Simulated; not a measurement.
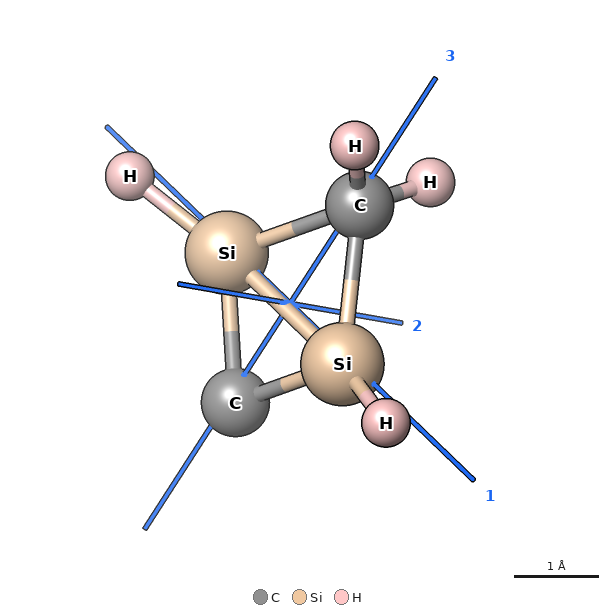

The three principal axes of inertia are drawn and numbered. Depth is shown by fading: the farther an atom, the more it takes the colour of the background. The computed structure is the end point of a PBE-D4/def2-SVP optimisation. No frequency run is at hand to confirm it as a minimum. Masses are those of the most abundant isotopes; constants are for the rigid equilibrium geometry.

> Which line is the a axis (least moment of inertia), which b and which c?

a is line 1, b is line 3, c is line 2; the moments are 64.1, 89.4, 147 u Å².

> What kind of rotor is it, and what are its rotational constants in MHz?

An asymmetric top (Cs): A = 7889, B = 5653, C = 3430 MHz. Ray's parameter κ is 0.00, midway between the limits.

Cost: the calculation behind this (8 atoms in its input) took 10 s of wall time on 2 threads of Arm Neoverse V2. The host was shared, and the program was a development build.
